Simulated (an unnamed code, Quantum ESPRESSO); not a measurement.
## Mode couplings of Au (Fm-3m) in a second program

Aim: mode couplings and λ of Au (Fm-3m) by double-delta sums in Quantum ESPRESSO. The first relaxation steps of the session are not shown, so no cell shown is the starting entry, unless a step says so.

Calculated with the unnamed code and Quantum ESPRESSO 7.5; DFT PBE, scalar-relativistic, plane waves, PAW, in the first sound run; inputs show where later runs differ.

## 1. The cell after earlier relaxation steps

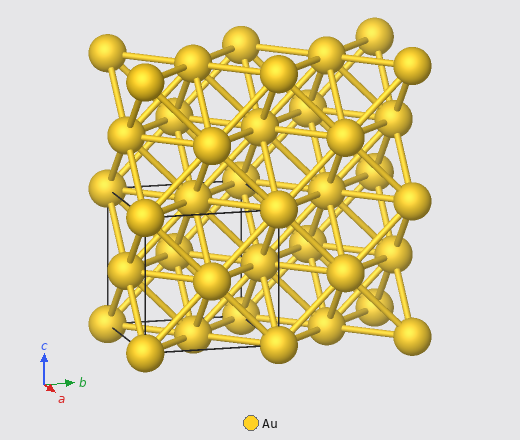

Start, viewed slightly off an axis; gold yellow. 1×2×2 cells are drawn. This picture shows the conventional cell, with its axes. Some periodic images of atoms are drawn too.

## 2. Relaxation

Lattice constant and positions set the bands and the force constants, so the cell is relaxed first. Earlier relaxation steps are not shown.

Input file input.yaml:

```yaml
crystal:
  lattice:
    - [0.0, 2.0830626658, 2.0830626658]
    - [2.0830626658, 0.0, 2.0830626658]
    - [2.0830626658, 2.0830626658, 0.0]
  atoms:
    - { symbol: Au, position: [0.0, 0.0, 0.0] }
kpoints:
  mp_grid: { grid: [12, 12, 12] }
hamiltonian:
  xc: pbe
scf:
  occupations: { method: gaussian, width: 0.1 }
output:
  forces: true
  stress: true
  eigenvalues: true
relax:
  adjacent_minimum: "off"
  f_tol: 0.005
  max_steps: 80
  cell: { stress_tol: 0.05 }
```

Command:

```console
> dft run input.yaml --threads 4 --pin off --max-ram 8192MiB --backend cpu --events-out ev --progress --plain --runs-dir out
```

Numbers of over 12 decimals in the logs are rounded to 6 here.

The log of the run:

```text
[the first part of the log is left out]
  E_local      = -1784.510624  (includes V_loc(G=0)·N_el)
  E_nonlocal   = 74.392333
  E_hartree    = 756.152226
  E_xc         = -227.650035
  E_vxc        = -274.742447  (∫ρ·V_xc dr)
  E_paw        = -9706.762371  (= ΣΔE_a)
  E_vpaw       = -361.618087  (= ΣTr[D̂ρ^β])
  E_aug_tail   = 0.001384  (compensation charges beyond the density's cutoff)
  E_ewald      = -2865.048027
  E_smearing   = -0.001899  (= −TS)
  E_closure    = -0.000000  (closes the sum)
  Σ components = -13149.319934   (vs F -13149.319934, Δ=0.00e0)
--- Forces (eV/Å), atoms counted from 1 ---
  atom   1  Au     0.00000000    -0.00000000     0.00000000
  max |Σ_I F_I| component: 4.11e-32 eV/Å
--- Stress (GPa, compression-positive) ---
       -0.012472      -0.000000      -0.000000
       -0.000000      -0.012472      -0.000000
       -0.000000      -0.000000      -0.012472
  P = ⅓ Tr σ = -0.0125 GPa (-0.125 kbar)
--- Band table (eV; the first three rows and the last of 72) ---
  k-point 0: bands = ["-86.0677", "-37.4352", "-37.4352", "-37.4352", "9.8763", "14.7769", "14.7769", "14.7769", "16.1590", "16.1590", "33.7183", "37.4107", "37.4107", "37.4107"]
  k-point 1: bands = ["-86.0671", "-37.4471", "-37.4370", "-37.4370", "10.1064", "14.7087", "14.8515", "14.8515", "16.1282", "16.1282", "33.9475", "36.0059", "37.6559", "37.6559"]
  k-point 2: bands = ["-86.0655", "-37.4795", "-37.4420", "-37.4420", "10.7509", "14.5821", "15.0023", "15.0023", "16.1149", "16.1149", "33.0606", "34.7291", "38.2527", "38.2527"]
  k-point 71: bands = ["-86.0559", "-37.5534", "-37.5534", "-37.5044", "13.6296", "14.3624", "14.3624", "16.0351", "17.5502", "23.6306", "25.3144", "25.3144", "28.2833", "41.2760"]
--- Relaxed structure (3 steps of the walk, 2 accepted, 1 SCFs on fresh bases) ---
  F+E_penalty+E_count = -13149.31993435 eV   max|allowed force component| = 0.000e0 eV/Å   (the final SCF, on the basis selected at the relaxed cell)
  cell:  # Å, volume = 17.9891 Å³
    - [0, 2.079665, 2.079665]
    - [2.079665, 0, 2.079665]
    - [2.079665, 2.079665, 0]
  atoms:
    - { symbol: Au, position: [0.0, 0.0, 0.0] }
```

The job ended after 1.6 s (4 threads of Arm Neoverse V2, shared host; peak memory 0.28 GiB).

Step by step:

| step | energy less that of the first step (eV) | largest force component (eV/Å) | pressure (GPa) | volume (Å³) |
| --- | --- | --- | --- | --- |
| 1 | 0.0000 | 0.0000 | -0.67 | 18.08 |
| 2 | 0.0002 | 0.0000 | 1.10 | 17.85 |
| 3 | -0.0002 | 0.0000 | -0.01 | 17.99 |
| 4 | -0.0002 | 0.0000 | -0.01 | 17.99 |

The log counts 1 steps on a newly chosen plane-wave basis, not all of them marked here; energy and pressure can jump at such steps. Relaxation step 2 was tried and not accepted.

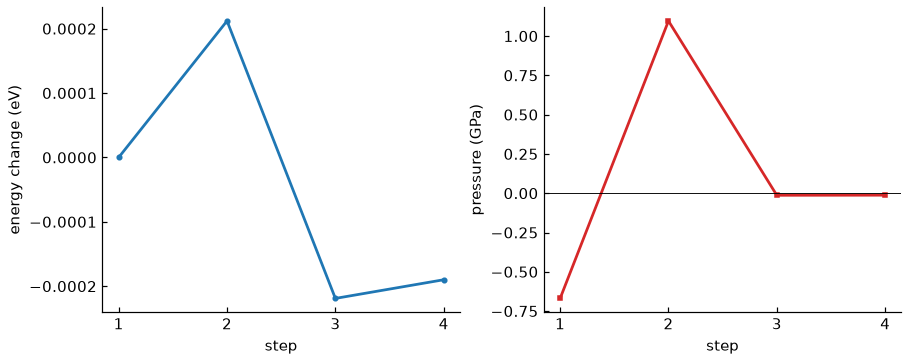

Energy and pressure along the relaxation.

| conventional cell, symmetrised | before | after | change |
| --- | --- | --- | --- |
| a (Å) | 4.166 | 4.159 | -0.2 % |
| b (Å) | 4.166 | 4.159 | -0.2 % |
| c (Å) | 4.166 | 4.159 | -0.2 % |
| volume (Å³/atom) | 18.08 | 17.99 | -0.5 % |

The relaxed structure:

```cif
data_structure
_symmetry_space_group_name_H-M 'P 1'
_symmetry_Int_Tables_number 1
_cell_length_a 2.9411
_cell_length_b 2.9411
_cell_length_c 2.9411
_cell_angle_alpha 60.000
_cell_angle_beta 60.000
_cell_angle_gamma 60.000
_cell_volume 17.99
loop_
_atom_site_label
_atom_site_type_symbol
_atom_site_fract_x
_atom_site_fract_y
_atom_site_fract_z
_atom_site_occupancy
Au1 Au 0.00000 0.00000 0.00000 1
```

This step gave:

```
pressure          : -0.01247 GPa
volume per atom   : 17.99 Å³
metallic on mesh  : yes
gap on the k-mesh : 0 eV
```

The largest force is now zero by symmetry and the largest stress component 0.012 GPa.

## 3. Ground state with pw.x

ph.x needs a tightly converged ground state on the same k mesh; the cell is that of the step before.

This step: DFT PBE, scalar-relativistic, plane waves, GBRV ultrasoft pseudopotentials (Quantum ESPRESSO 7.5).

Input file pw.in:

```
&control
   calculation = 'scf'
   prefix = 'x'
   outdir = './tmp'
   pseudo_dir = './pseudo'
   tprnfor = .true.
   tstress = .true.
/
&system
   ibrav = 0
   nat = 1
   ntyp = 1
   ecutwfc = 45.0
   ecutrho = 360.0
   occupations = 'smearing'
   smearing = 'fd'
   degauss = 0.00734986
   nbnd = 13
/
&electrons
   conv_thr = 1.0d-11
   mixing_beta = 0.5
/
ATOMIC_SPECIES
 Au    196.9666  Au.upf
CELL_PARAMETERS angstrom
     0.000000000    2.079664983    2.079664983
     2.079664983    0.000000000    2.079664983
     2.079664983    2.079664983    0.000000000
ATOMIC_POSITIONS crystal
 Au     0.000000000   0.000000000   0.000000000
K_POINTS automatic
 12 12 12 0 0 0
```

Command:

```console
> OMP_NUM_THREADS=1 mpirun -n 4 pw.x -nk 4 -in pw.in > pw.x.log
```

The log of the run:

```text
Program PWSCF v.7.5

     This program is part of the open-source Quantum ESPRESSO suite
     for quantum simulation of materials; please cite
         "P. Giannozzi et al., J. Phys.:Condens. Matter 21 395502 (2009);
         "P. Giannozzi et al., J. Phys.:Condens. Matter 29 465901 (2017);
         "P. Giannozzi et al., J. Chem. Phys. 152 154105 (2020);
     in publications or presentations arising from this work. More details at

     Message from routine setup:
     using ibrav=0 with symmetry is DISCOURAGED, use correct ibrav instead

     G-vector sticks info
     --------------------
     sticks:   dense  smooth     PW     G-vecs:    dense   smooth      PW
     Sum         769     379    121                14067     4957     941

     Using Slab Decomposition

     bravais-lattice index     =            0
     lattice parameter (alat)  =       5.5579  a.u.
     unit-cell volume          =     121.3967 (a.u.)^3
     number of atoms/cell      =            1
     number of atomic types    =            1
     number of electrons       =        11.00
     number of Kohn-Sham states=           13
     kinetic-energy cutoff     =      45.0000  Ry
     charge density cutoff     =     360.0000  Ry
     scf convergence threshold =      1.0E-11
     mixing beta               =       0.5000
     number of iterations used =            8  plain     mixing
     Exchange-correlation= SLA  PW   PBE  PBE
                           (   1   4   3   4   0   0   0)

     celldm(1)=   5.557855  celldm(2)=   0.000000  celldm(3)=   0.000000
     celldm(4)=   0.000000  celldm(5)=   0.000000  celldm(6)=   0.000000

     crystal axes: (cart. coord. in units of alat)
               a(1) = (   0.000000   0.707107   0.707107 )
               a(2) = (   0.707107   0.000000   0.707107 )
               a(3) = (   0.707107   0.707107   0.000000 )

     reciprocal axes: (cart. coord. in units 2 pi/alat)
               b(1) = ( -0.707107  0.707107  0.707107 )
               b(2) = (  0.707107 -0.707107  0.707107 )
               b(3) = (  0.707107  0.707107 -0.707107 )

     PseudoPot. # 1 for Au read from file:
     ./pseudo/Au.upf
     Pseudo is Ultrasoft + core correction, Zval = 11.0
     Using radial grid of  985 points,  7 beta functions with:
                l(1) =   0
                l(2) =   0
                l(3) =   1
                l(4) =   1
                l(5) =   2
                l(6) =   2
                l(7) =   3
     Q(r) pseudized with  6 coefficients,  rinner =    1.900   1.900   1.900
                                                       1.900   1.900   1.900
                                                       1.900

     atomic species   valence    mass     pseudopotential
     Au               11.00   196.96660     Au( 1.00)

     48 Sym. Ops., with inversion, found

   Cartesian axes

     site n.     atom                  positions (alat units)
         1        Au     tau(   1) = (   0.0000000   0.0000000   0.0000000  )

     number of k points=    72  Fermi-Dirac smearing, width (Ry)=  0.0073
                       cart. coord. in units 2pi/alat
        k(    1) = (   0.0000000   0.0000000   0.0000000), wk =   0.0011574
        k(    2) = (   0.0589256   0.0589256  -0.0589256), wk =   0.0092593
        k(    3) = (   0.1178511   0.1178511  -0.1178511), wk =   0.0092593
        k(    4) = (   0.1767767   0.1767767  -0.1767767), wk =   0.0092593
        k(    5) = (   0.2357023   0.2357023  -0.2357023), wk =   0.0092593
        k(    6) = (   0.2946278   0.2946278  -0.2946278), wk =   0.0092593
        k(    7) = (  -0.3535534  -0.3535534   0.3535534), wk =   0.0046296
        k(    8) = (   0.1178511   0.0000000  -0.0000000), wk =   0.0069444
        k(    9) = (   0.1767767   0.0589256  -0.0589256), wk =   0.0277778
        k(   10) = (   0.2357023   0.1178511  -0.1178511), wk =   0.0277778
        k(   11) = (   0.2946278   0.1767767  -0.1767767), wk =   0.0277778
        k(   12) = (   0.3535534   0.2357023  -0.2357023), wk =   0.0277778
        k(   13) = (  -0.2946278  -0.4124790   0.4124790), wk =   0.0277778
        k(   14) = (  -0.2357023  -0.3535534   0.3535534), wk =   0.0277778
        k(   15) = (  -0.1767767  -0.2946278   0.2946278), wk =   0.0277778
        k(   16) = (  -0.1178511  -0.2357023   0.2357023), wk =   0.0277778
[...]
k(   65) = (  -0.2357023  -0.4714045   0.7071068), wk =   0.0277778
        k(   66) = (  -0.1767767  -0.4124790   0.6481812), wk =   0.0555556
        k(   67) = (  -0.1178511  -0.3535534   0.5892557), wk =   0.0277778
        k(   68) = (  -0.1178511  -0.4714045   0.7071068), wk =   0.0277778
        k(   69) = (  -0.0589256  -0.4124790   0.6481812), wk =   0.0555556
        k(   70) = (   0.0000000  -0.3535534   0.5892557), wk =   0.0277778
        k(   71) = (  -0.7071068   0.2357023   0.0000000), wk =   0.0138889
        k(   72) = (  -0.7071068   0.3535534   0.0000000), wk =   0.0069444

     Dense  grid:    14067 G-vectors     FFT dimensions: (  36,  36,  36)

     Smooth grid:     4957 G-vectors     FFT dimensions: (  24,  24,  24)

     Initial potential from superposition of free atoms

     starting charge      10.9999, renormalised to      11.0000
     Starting wfcs are    9 randomized atomic wfcs +    4 random wfcs

     Self-consistent Calculation

     iteration #  1     ecut=    45.00 Ry     beta= 0.50
     Davidson diagonalization with overlap
     ethr =  1.00E-02,  avg # of iterations =  7.7

     Threshold (ethr) on eigenvalues was too large:
     Diagonalizing with lowered threshold

     Davidson diagonalization with overlap
     ethr =  5.87E-04,  avg # of iterations =  2.3

     total energy              =    -114.97104959 Ry
     estimated scf accuracy    <       0.06418277 Ry

     iteration #  2     ecut=    45.00 Ry     beta= 0.50
     Davidson diagonalization with overlap
     ethr =  5.83E-04,  avg # of iterations =  3.6

     total energy              =    -114.98719791 Ry
     estimated scf accuracy    <       0.00519586 Ry

     iteration #  3     ecut=    45.00 Ry     beta= 0.50
     Davidson diagonalization with overlap
     ethr =  4.72E-05,  avg # of iterations =  5.2

     total energy              =    -114.98820594 Ry
     estimated scf accuracy    <       0.00033969 Ry

     iteration #  4     ecut=    45.00 Ry     beta= 0.50
     Davidson diagonalization with overlap
     ethr =  3.09E-06,  avg # of iterations =  5.8

     total energy              =    -114.98821788 Ry
     estimated scf accuracy    <       0.00000930 Ry

[...]
7.5813  10.0251  10.0251  12.3195  12.3195  12.4027  18.9556  28.7278
    31.5939  31.5939  35.0916  35.1280  35.1280

          k =-0.3536-0.3536 0.3536 (   610 PWs)   bands (ev):

     7.5903   9.9764   9.9764  12.4722  12.4722  13.7113  17.2165  28.5040
    31.1715  31.1715  35.0922  35.1237  35.1237

          k = 0.1179 0.0000-0.0000 (   613 PWs)   bands (ev):

     5.4371   9.8603  10.1421  10.1421  11.2232  11.4449  29.4265  31.8625
    32.4435  32.4435  35.0659  35.1010  35.1010

          k = 0.1768 0.0589-0.0589 (   610 PWs)   bands (ev):

     5.9471   9.7015  10.2993  10.3068  11.0974  11.5093  29.3457  30.1907
    32.1563  33.2243  35.0239  35.1076  35.1097

          k = 0.2357 0.1179-0.1179 (   613 PWs)   bands (ev):

     6.7616   9.6256  10.3205  10.4036  11.2659  11.6910  26.4452  30.2589
    31.8178  34.0279  34.8074  35.1186  35.1273

          k = 0.2946 0.1768-0.1768 (   613 PWs)   bands (ev):

     7.4841   9.9936  10.1526  10.3349  11.8753  12.0427  23.1691  29.7122
    31.2182  32.8963  35.0619  35.1238  35.1241

          k = 0.3536 0.2357-0.2357 (   608 PWs)   bands (ev):

     7.7318   9.9574  10.2031  10.9798  12.3750  12.9035  19.9980  29.0261
    30.6628  31.4532  35.0887  35.1185  35.1216

          k =-0.2946-0.4125 0.4125 (   616 PWs)   bands (ev):

     7.7552   9.8769  10.1120  11.6829  12.4822  14.3868  17.4834  28.6335
    30.4018  30.6345  35.0888  35.1136  35.1177

          k =-0.2357-0.3536 0.3536 (   615 PWs)   bands (ev):

     7.7591   9.9100  10.1106  11.6505  12.2811  13.9528  18.1911  28.6216
    30.0770  31.3965  35.0897  35.1126  35.1230

          k =-0.1768-0.2946 0.2946 (   614 PWs)   bands (ev):

     7.7029  10.0294  10.2050  10.7745  11.8462  12.7907  21.0441  28.9521
    30.5297  32.9326  35.0844  35.1135  35.1505

          k =-0.1179-0.2357 0.2357 (   618 PWs)   bands (ev):

     7.2971   9.8350  10.2511  10.3481  11.3609  12.1163  24.2667  29.4513
    31.5757  34.7182  34.8779  35.1187  35.2216

          k =-0.0589-0.1768 0.1768 (   610 PWs)   bands (ev):

[...]
k =-0.0000-0.1179 0.1179 (   610 PWs)   bands (ev):

[...]
k = 0.2357 0.0000-0.0000 (   597 PWs)   bands (ev):

[...]
k = 0.2946 0.0589-0.0589 (   614 PWs)   bands (ev):

[...]
k = 0.3536 0.1179-0.1179 (   617 PWs)   bands (ev):

[...]
k = 0.4125 0.1768-0.1768 (   619 PWs)   bands (ev):

[...]
k =-0.2357-0.4714 0.4714 (   624 PWs)   bands (ev):

[...]
k =-0.1768-0.4125 0.4125 (   616 PWs)   bands (ev):

[...]
k =-0.1179-0.3536 0.3536 (   614 PWs)   bands (ev):

[...]
k =-0.0589-0.2946 0.2946 (   616 PWs)   bands (ev):

[...]
k = 0.0000-0.2357 0.2357 (   616 PWs)   bands (ev):

[...]
k = 0.3536 0.0000 0.0000 (   632 PWs)   bands (ev):

[...]
k = 0.4125 0.0589-0.0589 (   618 PWs)   bands (ev):

[...]
k = 0.4714 0.1179-0.1179 (   617 PWs)   bands (ev):

[...]
k =-0.1768-0.5303 0.5303 (   620 PWs)   bands (ev):

[...]
k =-0.1179-0.4714 0.4714 (   628 PWs)   bands (ev):

[...]
k =-0.0589-0.4125 0.4125 (   622 PWs)   bands (ev):

[...]
k = 0.0000-0.3536 0.3536 (   616 PWs)   bands (ev):

[...]
k = 0.4714 0.0000-0.0000 (   624 PWs)   bands (ev):

[...]
k = 0.5303 0.0589-0.0589 (   626 PWs)   bands (ev):

[...]
k =-0.1179-0.5893 0.5893 (   623 PWs)   bands (ev):

[...]
k =-0.0589-0.5303 0.5303 (   624 PWs)   bands (ev):

[...]
k = 0.5893 0.0000-0.0000 (   620 PWs)   bands (ev):

[...]
k = 0.0000-0.5893 0.5893 (   624 PWs)   bands (ev):

[...]
k =-0.7071 0.0000 0.0000 (   636 PWs)   bands (ev):

[...]
k = 0.2357 0.1179 0.0000 (   612 PWs)   bands (ev):

[...]
k = 0.2946 0.1768-0.0589 (   613 PWs)   bands (ev):

[...]
k = 0.3536 0.2357-0.1179 (   619 PWs)   bands (ev):

[...]
k = 0.3536 0.1179 0.0000 (   615 PWs)   bands (ev):

[...]
k = 0.4125 0.1768-0.0589 (   620 PWs)   bands (ev):

[...]
k = 0.0000-0.2357 0.3536 (   621 PWs)   bands (ev):

[...]
k = 0.4714 0.1179-0.0000 (   614 PWs)   bands (ev):

[...]
k =-0.1179-0.5893 0.7071 (   625 PWs)   bands (ev):

[...]
k =-0.0589-0.5303 0.6482 (   627 PWs)   bands (ev):

[...]
k =-0.0000-0.4714 0.5893 (   616 PWs)   bands (ev):

[...]
k =-0.7071 0.1179-0.0000 (   626 PWs)   bands (ev):

[...]
k =-0.2357-0.4714 0.7071 (   624 PWs)   bands (ev):

     8.8400   9.0536   9.7369  11.5407  11.8426  14.2768  22.6814  24.3540
    27.4784  34.1382  34.6540  35.0995  35.1255

          k =-0.1768-0.4125 0.6482 (   629 PWs)   bands (ev):

     8.9566   9.2597   9.7249  11.3289  12.2471  15.8760  20.4735  23.7365
    26.3258  33.6782  35.0842  35.0915  35.1309

          k =-0.1179-0.3536 0.5893 (   628 PWs)   bands (ev):

     9.0374   9.1348   9.9671  11.1634  12.3949  17.5353  18.4496  23.8672
    25.7405  33.4402  35.0895  35.0907  35.1256

          k =-0.1179-0.4714 0.7071 (   625 PWs)   bands (ev):

     8.6597   8.8591  10.3048  11.7243  12.4870  16.2675  21.0580  22.9577
    24.7201  34.6976  34.8658  35.0897  35.1217

          k =-0.0589-0.4125 0.6482 (   623 PWs)   bands (ev):

     8.8076   9.1798  10.0355  11.3868  12.6277  18.0421  19.7250  21.9681
    24.3617  34.6557  35.0893  35.0923  35.1712

          k = 0.0000-0.3536 0.5893 (   627 PWs)   bands (ev):

     8.9987   9.4528   9.6103  11.2975  12.4819  17.3640  21.0131  21.1020
    25.1347  34.5741  35.0905  35.0906  35.1920

          k =-0.7071 0.2357 0.0000 (   618 PWs)   bands (ev):

     8.5285   8.7876  10.6883  11.6385  12.7664  18.5207  19.0682  22.4128
    23.6380  34.9225  34.9461  35.0940  35.1244

          k =-0.7071 0.3536 0.0000 (   616 PWs)   bands (ev):

     8.8641   9.5960   9.5960  11.2582  12.7668  18.8677  20.5511  20.5511
    23.5072  35.0595  35.0941  35.0941  36.8041

     the Fermi energy is    14.3768 ev

!    total energy              =    -114.98822064 Ry
     estimated scf accuracy    <          2.2E-12 Ry
     smearing contrib. (-TS)   =      -0.00099987 Ry
     internal energy E=F+TS    =    -114.98722076 Ry

     The total energy is F=E-TS. E is the sum of the following terms:
     one-electron contribution =       8.87525148 Ry
     hartree contribution      =       8.95441617 Ry
     xc contribution           =     -62.23562896 Ry
     ewald contribution        =     -70.58125946 Ry

     convergence has been achieved in   9 iterations

     Forces acting on atoms (cartesian axes, Ry/au):

     atom    1 type  1   force =     0.00000000    0.00000000    0.00000000

     Total force =     0.000000     Total SCF correction =     0.000000

     Computing stress (Cartesian axis) and pressure

          total   stress  (Ry/bohr**3)                   (kbar)     P=       -4.22
  -0.00002868   0.00000000   0.00000000           -4.22        0.00        0.00
   0.00000000  -0.00002868   0.00000000            0.00       -4.22        0.00
   0.00000000   0.00000000  -0.00002868            0.00        0.00       -4.22

     Writing all to output data dir ./tmp/x.save/ :
     XML data file, charge density, pseudopotentials, collected wavefunctions

   JOB DONE.
```

This step gave:

```
pressure : -0.422 GPa
```

With these potentials, mesh and smearing the cell is at -0.42 GPa.

(Continued in part 2 of 4.)

[Logs are printed without paths, hosts, clocks, repeated set-up lines and the standing remarks that a program may print on its own settings, such as how far it seeks lower states.]

[Hosts, paths, dates, database ids (printed as entryN), source tags and the programs' standing remarks are cut or masked in the printed files.]
